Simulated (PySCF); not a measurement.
# Cyclopropylisocyanide (C₄H₅N): NMR shifts, electronic excitations and K edges in gas and solvents

Aim: compute the NMR shifts, electronic excitations and K edges of Cyclopropylisocyanide (C₄H₅N) (`[C-]#[N+]C1CC1`), and see what a dielectric continuum does where one was used.

The runs use PySCF 2.14.0, with density-fitted response routines of our own; the level of theory stands in each step. All values are computed, except where a source is named. Atoms count from 0, in the outputs and in this text.

## Step 1: The molecule as given

10 atoms, charge 0, multiplicity 1; geometry from: GFN2-xTB. The atoms were then displaced at random by about 0.01 Å, so the start is not that level's minimum.

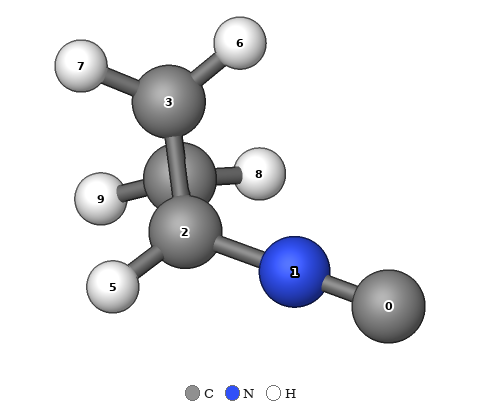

The starting geometry (carbon grey, nitrogen blue, hydrogen white), atoms numbered.

## Step 2: Optimising the geometry at PBE0-D3(BJ)/def2-SVP

What the job is given:

```
{"job": {"xc": "PBE0", "basis": "def2-SVP", "d3": "d3bj", "grid": 1, "shake": 0.01, "kind": "geom"}, "charge": 0, "multiplicity": 1}
C      2.653320    -0.836260    -0.174260
N      1.553530    -0.529940     0.168300
C      0.264880    -0.187480     0.559170
C     -0.379260     0.951480    -0.135950
C     -0.863570    -0.465200    -0.378790
H      0.129690    -0.310290     1.631360
H      0.133950     1.448880    -0.923060
H     -1.016370     1.606230     0.459260
H     -0.629890    -0.907480    -1.300090
H     -1.795850    -0.790860     0.073000
```

Started as:

```
> OMP_NUM_THREADS=1 python probes_run.py task.json out
```

The driver reads the jobs from task.json and runs them one after another.

The log of the run:

```text
step   0  E = -209.70068820  max force = 0.041067
step   1  E = -209.70176856  max force = 0.016526
step   2  E = -209.70306362  max force = 0.006204
step   3  E = -209.70399549  max force = 0.006538
step   4  E = -209.70435202  max force = 0.002977
step   5  E = -209.70441594  max force = 0.001092
step   6  E = -209.70442676  max force = 0.000487
step   7  E = -209.70442920  max force = 0.000301
optimisation converged
```

Wall time 15 s (1 thread of INTEL XEON PLATINUM 8581C at 2.30GHz, shared host); peak memory 0.4 GiB.

The steps of the relaxation:

| step | energy from step 0 (eV) | largest force component (eV/Å) |
| --- | --- | --- |
| 0 | 0.0000 | 2.1118 |
| 1 | -0.0294 | 0.8498 |
| 2 | -0.0646 | 0.3190 |
| 3 | -0.0900 | 0.3362 |
| 4 | -0.0997 | 0.1531 |
| 5 | -0.1014 | 0.0562 |
| 6 | -0.1017 | 0.0250 |
| 7 | -0.1018 | 0.0155 |

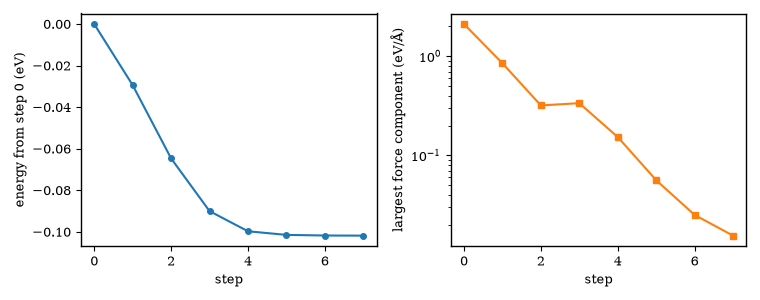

Energy and largest force along the relaxation.

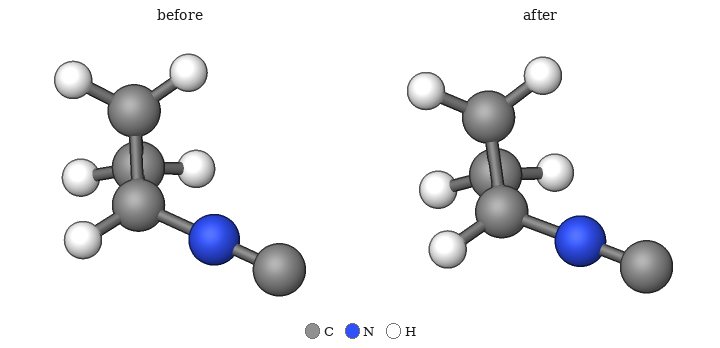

The geometry before (left) and after (right).

Close pairs (by a distance rule), those that changed most:

| bond | before (Å) | after (Å) | change (Å) |
| --- | --- | --- | --- |
| C4–H8 | 1.048 | 1.092 | +0.044 |
| C3–H6 | 1.063 | 1.092 | +0.029 |
| C2–C3 | 1.482 | 1.503 | +0.022 |
| C3–C4 | 1.517 | 1.497 | -0.020 |
| C0–N1 | 1.192 | 1.174 | -0.018 |
| C2–C4 | 1.493 | 1.503 | +0.010 |
| C4–H9 | 1.086 | 1.093 | +0.007 |
| C2–H5 | 1.088 | 1.094 | +0.006 |

The end geometry stands in the next job.

| at the end point | value |
| --- | --- |
| point group (found at 0.08 Å tolerance) | Cs |
| rotational constants (GHz, main isotopes) | 16.094, 3.719, 3.501 |
| dipole moment (D) | 4.00 |

## Step 3: Nuclear shieldings: PBE0/pcSseg-1 in chloroform

What the job is given:

```
{"job": {"kind": "nmr", "xc": "PBE0", "basis": "pcSseg-1", "solvent": "chloroform", "pop": true}, "charge": 0, "multiplicity": 1}
C      2.669631    -0.751987    -0.334563
N      1.594715    -0.491348     0.058483
C      0.321791    -0.192345     0.534830
C     -0.446684     0.942113    -0.083493
C     -0.872504    -0.470479    -0.334382
H      0.220682    -0.351968     1.612441
H      0.043834     1.478491    -0.898940
H     -1.041518     1.566765     0.587000
H     -0.670538    -0.896382    -1.319923
H     -1.770004    -0.852914     0.157411
```

Method: GIAO PBE0/pcSseg-1 NMR shielding, non-relativistic, IEF-PCM chloroform.

The log of the run:

```text
coarse grid: 8512 points
cycle   1  E = -209.7835548211  dE =  6.977e-01  |g| = 2.656e-01  |ddm| = 2.809e+00
cycle   2  E = -209.7837201966  dE = -1.654e-04  |g| = 2.712e-01  |ddm| = 4.492e-01
cycle   3  E = -209.8002489426  dE = -1.653e-02  |g| = 6.878e-02  |ddm| = 2.171e-01
cycle   4  E = -209.8009206924  dE = -6.717e-04  |g| = 3.904e-02  |ddm| = 5.830e-02
cycle   5  E = -209.8012340517  dE = -3.134e-04  |g| = 6.277e-03  |ddm| = 2.587e-02
cycle   6  E = -209.8012438735  dE = -9.822e-06  |g| = 1.056e-03  |ddm| = 6.689e-03
final grid: 82688 points
cycle   7  E = -209.8311553997  dE = -2.274e-05  |g| = 6.207e-03  |ddm| = 2.439e-02
cycle   8  E = -209.8311496513  dE =  5.748e-06  |g| = 7.974e-03  |ddm| = 1.064e-02
cycle   9  E = -209.8311647361  dE = -1.508e-05  |g| = 1.724e-03  |ddm| = 6.112e-03
cycle  10  E = -209.8311653771  dE = -6.410e-07  |g| = 3.244e-04  |ddm| = 1.245e-03
cycle  11  E = -209.8311653981  dE = -2.104e-08  |g| = 5.858e-05  |ddm| = 2.531e-04
cycle  12  E = -209.8311653990  dE = -8.948e-10  |g| = 8.399e-06  |ddm| = 6.557e-05
converged SCF energy = -209.8311653990

GIAO shielding tensors (ppm)
atom      isotropic    diamagn.    paramagn.     s11        s22        s33       span
  0 C       12.287     260.752    -248.465   -115.255   -111.088    263.205    378.460
  1 N       57.397     332.637    -275.240    -95.351    -90.088    357.630    452.981
  2 C      163.805     249.598     -85.793    128.319    140.996    222.100     93.781
  3 C      172.966     250.303     -77.337    140.735    171.762    206.399     65.664
  4 C      172.879     250.309     -77.430    140.644    171.703    206.290     65.646
  5 H       28.587      28.595      -0.008     21.760     27.060     36.941     15.181
  6 H       30.200      29.636       0.564     25.293     27.308     37.998     12.706
  7 H       30.233      29.254       0.979     24.892     25.846     39.960     15.068
  8 H       30.199      29.641       0.558     25.292     27.310     37.993     12.701
  9 H       30.224      29.256       0.968     24.891     25.840     39.940     15.049
```

Wall time 5.2 s (1 thread of INTEL XEON PLATINUM 8581C at 2.30GHz, shared host); peak memory 0.55 GiB.

The references, computed at this level on geometries of the same kind, shield at (ppm): 1H TMS 31.25, 13C TMS 185.2, 15N NH3 267.8. Their shielding less the atom's gives the shift. The references are single molecules in the same continuum, so shifts against H2O, NH3, PH3, H3PO4 or CFCl3 are not on the usual liquid scales and can be off by tens of ppm. Atoms listed in one row are averaged.

| atoms | environment | σ (ppm) | δ (ppm) |
| --- | --- | --- | --- |
| C0 | isocyanide carbon | 12.3 | 172.9 |
| C2 | three-membered-ring carbon | 163.8 | 21.4 |
| C3, C4 | three-membered-ring carbon | 172.9 | 12.2 |
| H5 | hydrogen on a three-membered-ring carbon | 28.59 | 2.66 |
| H6, H8 | hydrogen on a three-membered-ring carbon | 30.20 | 1.05 |
| H7, H9 | hydrogen on a three-membered-ring carbon | 30.23 | 1.02 |
| N1 | isocyanide nitrogen | 57.4 | 210.4 |

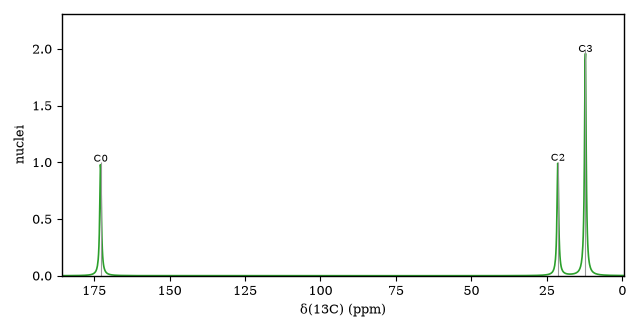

13C lines at the computed shifts, without couplings. Lines are broadened to a width of 0.64 ppm (Lorentzian).

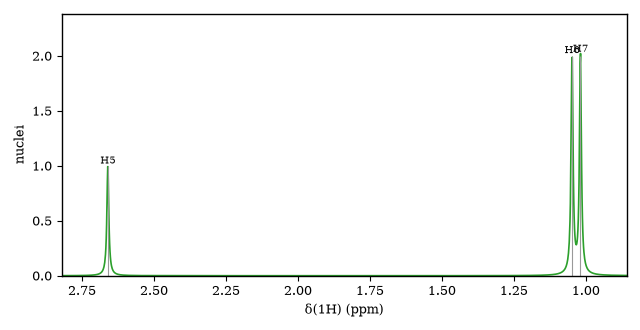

1H lines at the computed shifts, without couplings. Lines are broadened to a width of 0.01 ppm (Lorentzian).

The run also stored atomic charges by several schemes (e):

| atoms | Mulliken | IAO | Hirshfeld | ESP fit |
| --- | --- | --- | --- | --- |
| C0 | -0.05 | -0.14 | -0.15 | -0.51 |
| N1 | -0.32 | -0.09 | -0.05 | 0.46 |
| C2 | -0.02 | -0.05 | 0.03 | -0.30 |
| C3, C4 | -0.21 | -0.28 | -0.07 | -0.30 |

ESP fit charges:

| atom | value (e) |
| --- | --- |
| C0 | -0.51 |
| N1 | 0.46 |
| C2 | -0.30 |
| C3 | -0.31 |
| C4 | -0.29 |
| H5 | 0.22 |
| H6 | 0.19 |
| H7 | 0.19 |
| H8 | 0.18 |
| H9 | 0.18 |

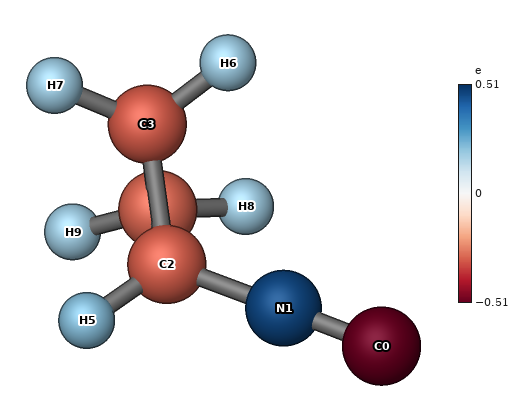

ESP fit charges, as colours on the atoms.

Mayer bond orders: C0–N1 2.39, N1–C2 0.86, C2–C3 0.94, C3–C4 0.96, C4–C2 0.94.

Ring of atoms C2, C3, C4: NICS(0) -42.0, NICS(1) -8.5, NICS(1)zz -21.8 ppm (means of both faces).

The two faces differ (NICS(1)zz -19.3 and -24.4 ppm).

In rings of three or four atoms NICS is ruled by the nearby σ bonds, so it says little on aromaticity.

## Step 4: Nuclear shieldings: PBE0/pcSseg-1 in tetrahydrofuran

Same as in step 3 but for these lines:

```diff
@@ -1,2 +1,2 @@
-{"job": {"kind": "nmr", "xc": "PBE0", "basis": "pcSseg-1", "solvent": "chloroform", "pop": true}, "charge": 0, "multiplicity": 1}
+{"job": {"kind": "nmr", "xc": "PBE0", "basis": "pcSseg-1", "solvent": "tetrahydrofuran", "pop": false}, "charge": 0, "multiplicity": 1}
 C      2.669631    -0.751987    -0.334563
```

With the program's defaults for keys left out, this is: GIAO PBE0/pcSseg-1 NMR shielding, non-relativistic, IEF-PCM tetrahydrofuran.

The log of the run:

```text
coarse grid: 8512 points
cycle   1  E = -209.7844747646  dE =  6.968e-01  |g| = 2.650e-01  |ddm| = 2.809e+00
cycle   2  E = -209.7848881585  dE = -4.134e-04  |g| = 2.686e-01  |ddm| = 4.452e-01
cycle   3  E = -209.8011730733  dE = -1.628e-02  |g| = 6.635e-02  |ddm| = 2.132e-01
cycle   4  E = -209.8017831413  dE = -6.101e-04  |g| = 3.861e-02  |ddm| = 5.641e-02
cycle   5  E = -209.8020889959  dE = -3.059e-04  |g| = 6.297e-03  |ddm| = 2.545e-02
cycle   6  E = -209.8020987777  dE = -9.782e-06  |g| = 1.052e-03  |ddm| = 6.585e-03
final grid: 82688 points
cycle   7  E = -209.8320048143  dE = -2.277e-05  |g| = 6.190e-03  |ddm| = 2.439e-02
cycle   8  E = -209.8319993317  dE =  5.483e-06  |g| = 7.890e-03  |ddm| = 1.060e-02
cycle   9  E = -209.8320141476  dE = -1.482e-05  |g| = 1.671e-03  |ddm| = 6.037e-03
cycle  10  E = -209.8320147490  dE = -6.014e-07  |g| = 3.266e-04  |ddm| = 1.212e-03
cycle  11  E = -209.8320147703  dE = -2.126e-08  |g| = 5.828e-05  |ddm| = 2.484e-04
cycle  12  E = -209.8320147712  dE = -8.840e-10  |g| = 8.224e-06  |ddm| = 6.434e-05
converged SCF energy = -209.8320147712

GIAO shielding tensors (ppm)
atom      isotropic    diamagn.    paramagn.     s11        s22        s33       span
  0 C       13.278     260.934    -247.656   -113.839   -109.625    263.299    377.138
  1 N       56.313     332.624    -276.311    -97.251    -91.580    357.772    455.023
  2 C      163.773     249.690     -85.917    128.180    140.819    222.320     94.141
  3 C      172.927     250.326     -77.398    140.660    171.824    206.298     65.639
  4 C      172.840     250.331     -77.491    140.566    171.765    206.188     65.621
  5 H       28.545      28.554      -0.009     21.724     26.991     36.919     15.196
  6 H       30.186      29.632       0.555     25.283     27.289     37.988     12.705
  7 H       30.198      29.217       0.981     24.855     25.794     39.944     15.089
  8 H       30.185      29.636       0.549     25.282     27.290     37.983     12.701
  9 H       30.189      29.220       0.969     24.854     25.787     39.924     15.070
```

Run time: 4.3 s. Hardware: 1 thread of INTEL XEON PLATINUM 8581C at 2.30GHz, shared host; peak memory 0.55 GiB.

Key values: δ C0 172.0, C2 21.5, C3 12.4, N1 211.8, H5 2.70, H6 1.06 ppm (means over like atoms).

## Step 5: TDDFT and polarisability: CAM-B3LYP/def2-SVPD

Same as in step 4 but for these lines:

```diff
@@ -1,2 +1,2 @@
-{"job": {"kind": "nmr", "xc": "PBE0", "basis": "pcSseg-1", "solvent": "tetrahydrofuran", "pop": false}, "charge": 0, "multiplicity": 1}
+{"job": {"kind": "uv", "xc": "CAM-B3LYP", "basis": "def2-SVPD", "dynamic": true, "nstates": 6, "ntriplets": 0}, "charge": 0, "multiplicity": 1}
 C      2.669631    -0.751987    -0.334563
```

Level: TDDFT CAM-B3LYP/def2-SVPD, vertical, gas phase, core orbitals frozen in the response.

The log of the run:

```text
coarse grid: 8512 points
cycle   1  E = -209.7861358720  dE =  7.728e-01  |g| = 2.389e-01  |ddm| = 4.388e+00
cycle   2  E = -209.7940988664  dE = -7.963e-03  |g| = 1.973e-01  |ddm| = 7.695e-01
cycle   3  E = -209.8019168776  dE = -7.818e-03  |g| = 7.240e-02  |ddm| = 2.864e-01
cycle   4  E = -209.8028424238  dE = -9.255e-04  |g| = 3.451e-02  |ddm| = 8.353e-02
cycle   5  E = -209.8030889505  dE = -2.465e-04  |g| = 3.226e-03  |ddm| = 3.284e-02
cycle   6  E = -209.8030919797  dE = -3.029e-06  |g| = 8.576e-04  |ddm| = 7.670e-03
final grid: 82688 points
cycle   7  E = -209.8439084476  dE = -2.298e-05  |g| = 2.587e-03  |ddm| = 5.035e-02
cycle   8  E = -209.8439081202  dE =  3.274e-07  |g| = 2.955e-03  |ddm| = 7.527e-03
cycle   9  E = -209.8439101456  dE = -2.025e-06  |g| = 6.105e-04  |ddm| = 2.967e-03
cycle  10  E = -209.8439102175  dE = -7.190e-08  |g| = 1.764e-04  |ddm| = 6.681e-04
cycle  11  E = -209.8439102246  dE = -7.149e-09  |g| = 2.465e-05  |ddm| = 2.524e-04
cycle  12  E = -209.8439102248  dE = -1.808e-10  |g| = 3.839e-06  |ddm| = 6.013e-05
converged SCF energy = -209.8439102248

Static polarisability (au): isotropic 50.552, principal 42.503 44.560 64.593

Singlet excitations
state   eV       nm        f      main configurations
  1   7.2152    171.8   0.00100   H->L 0.53, H->L+4 0.22, H->L+1 0.13
  2   7.7599    159.8   0.05747   H->L+2 0.36, H->L+3 0.18, H-2->L 0.17
  3   8.0185    154.6   0.05303   H-1->L 0.39, H-1->L+4 0.31, H-1->L+1 0.14
  4   8.0637    153.8   0.00084   H-2->L+2 0.40, H-2->L+3 0.16, H-3->L+2 0.11
  5   8.1413    152.3   0.07213   H-1->L+2 0.56, H-1->L+3 0.28
  6   8.2544    150.2   0.00008   H->L+4 0.40, H->L 0.31, H->L+1 0.09
```

It took 10 s on 1 thread of INTEL XEON PLATINUM 8581C at 2.30GHz, shared host; peak memory 0.62 GiB.

The orbitals next to the gap, with their largest atomic shares:

| orbital | eV | atoms |
| --- | --- | --- |
| HOMO−3 | -12.27 | N1 37 %, C0 18 %, C4 15 % |
| HOMO−2 | -10.51 | C3 21 %, C4 21 %, N1 20 % |
| HOMO−1 | -10.16 | C0 79 %, N1 15 % |
| HOMO | -9.84 | N1 25 %, C2 24 %, C0 16 % |
| LUMO | 1.16 | H5 17 %, C2 15 %, C0 12 % |
| LUMO+1 | 1.76 | H6 16 %, C3 14 %, H8 14 % |
| LUMO+2 | 1.77 | C0 32 %, N1 18 %, C4 10 % |

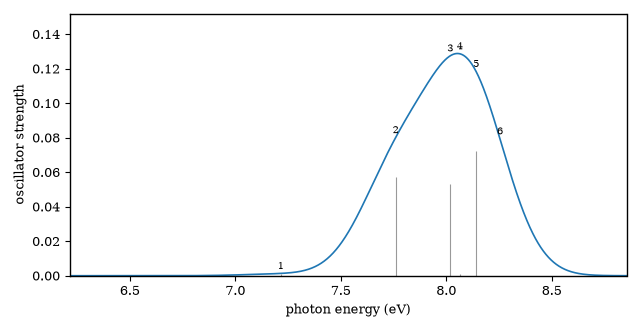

Absorption spectrum from the 6 singlet states computed; above the last one it falls off for lack of states. Lines are broadened to a width of 0.40 eV (Gaussian).

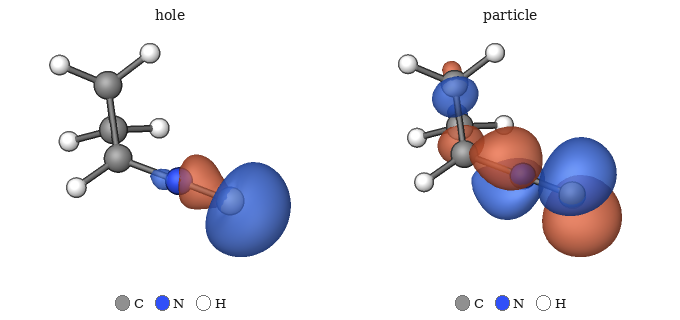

Leading natural transition orbitals of singlet state 5: the electron leaves the hole (left) for the particle orbital (right).

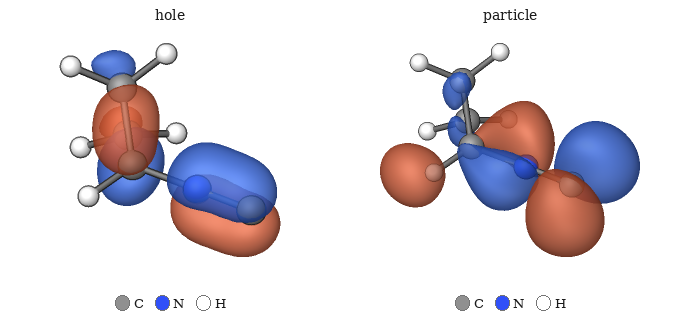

Leading natural transition orbitals of singlet state 1: the electron leaves the hole (left) for the particle orbital (right).

Ground-state properties from the same run:

| property | computed |
| --- | --- |
| dipole moment (D) | 4.02 |
| polarisability (Å³) | 7.49 |
| HOMO–LUMO gap (eV) | 11.00 |
| −ε(HOMO) (eV) | 9.84 |
| C6 with itself (au) | 1079 |

The fields below are evaluated on a grid from the run's orbitals.

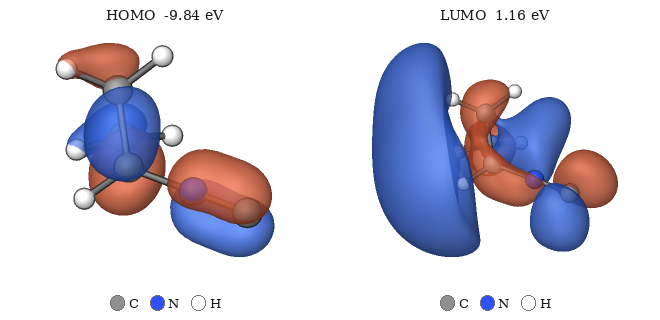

Frontier orbitals at CAM-B3LYP/def2-SVPD; each surface holds 70 % of the orbital's density, blue and red mark the sign.

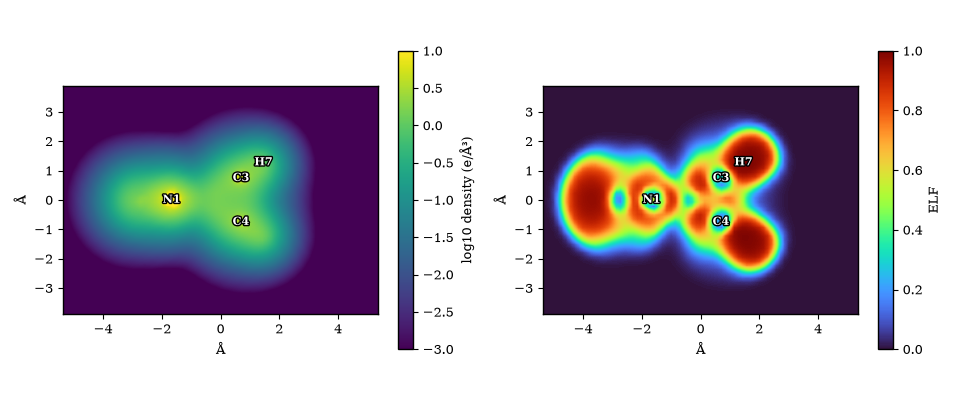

Density (left) and ELF (right) in a plane through or near 4 of the atoms.

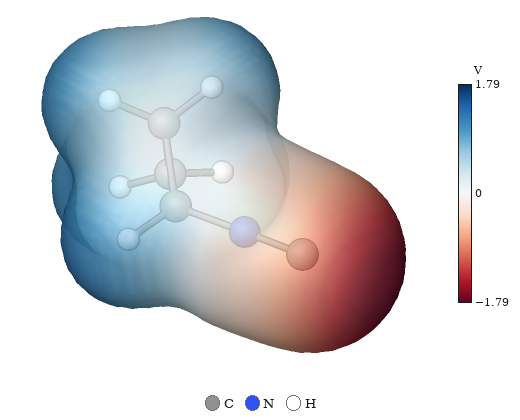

Electrostatic potential on the surface of density 0.002 e/bohr³; red is low, blue high. It runs from -1.79 V near C0 to 1.31 V near H5.

## Step 6: Ultraviolet spectrum: CAM-B3LYP/def2-SVPD in chloroform

Same as in step 5 but for these lines:

```diff
@@ -1,2 +1,2 @@
-{"job": {"kind": "uv", "xc": "CAM-B3LYP", "basis": "def2-SVPD", "dynamic": true, "nstates": 6, "ntriplets": 0}, "charge": 0, "multiplicity": 1}
+{"job": {"kind": "uv", "xc": "CAM-B3LYP", "basis": "def2-SVPD", "solvent": "chloroform", "nstates": 6, "ntriplets": 0}, "charge": 0, "multiplicity": 1}
 C      2.669631    -0.751987    -0.334563
```

With the program's defaults for keys left out, this is: TDDFT CAM-B3LYP/def2-SVPD, vertical, IEF-PCM chloroform (non-equilibrium linear response), core orbitals frozen in the response.

The log of the run:

```text
coarse grid: 8512 points
cycle   1  E = -209.7931850935  dE =  7.660e-01  |g| = 2.330e-01  |ddm| = 4.380e+00
cycle   2  E = -209.8020839675  dE = -8.899e-03  |g| = 1.756e-01  |ddm| = 7.271e-01
cycle   3  E = -209.8084340763  dE = -6.350e-03  |g| = 6.063e-02  |ddm| = 2.712e-01
cycle   4  E = -209.8090512968  dE = -6.172e-04  |g| = 3.307e-02  |ddm| = 7.767e-02
cycle   5  E = -209.8092793251  dE = -2.280e-04  |g| = 3.044e-03  |ddm| = 3.116e-02
cycle   6  E = -209.8092821018  dE = -2.777e-06  |g| = 6.801e-04  |ddm| = 8.043e-03
final grid: 82688 points
cycle   7  E = -209.8500679480  dE = -2.329e-05  |g| = 2.439e-03  |ddm| = 5.013e-02
cycle   8  E = -209.8500679668  dE = -1.876e-08  |g| = 2.558e-03  |ddm| = 7.312e-03
cycle   9  E = -209.8500695097  dE = -1.543e-06  |g| = 5.017e-04  |ddm| = 2.724e-03
cycle  10  E = -209.8500695550  dE = -4.534e-08  |g| = 2.015e-04  |ddm| = 5.976e-04
cycle  11  E = -209.8500695640  dE = -8.945e-09  |g| = 2.450e-05  |ddm| = 2.506e-04
cycle  12  E = -209.8500695641  dE = -1.777e-10  |g| = 3.772e-06  |ddm| = 5.898e-05
converged SCF energy = -209.8500695641

Static polarisability (au): isotropic 61.577, principal 51.651 54.194 78.887

Singlet excitations
state   eV       nm        f      main configurations
  1   7.0581    175.7   0.00089   H->L 0.68, H->L+2 0.18
  2   7.5504    164.2   0.09182   H->L+1 0.61, H-1->L 0.19
  3   7.9027    156.9   0.00345   H-1->L+1 0.68, H-4->L+1 0.22
  4   8.0856    153.3   0.07558   H-2->L 0.53, H-2->L+2 0.24, H-1->L 0.08
  5   8.1878    151.4   0.09122   H-2->L+1 0.84
  6   8.3440    148.6   0.00054   H->L+2 0.52, H->L 0.23, H->L+4 0.16
```

Run time: 7.3 s. Hardware: 1 thread of INTEL XEON PLATINUM 8581C at 2.30GHz, shared host; peak memory 0.63 GiB.

In short: HOMO -9.70 eV, LUMO 1.38 eV; lowest singlet 7.06 eV.

(Continued in part 2 of 2.)

Hardware used for the timed runs behind this: one thread of Intel Xeon Platinum 8581C. The machines were shared with other jobs.
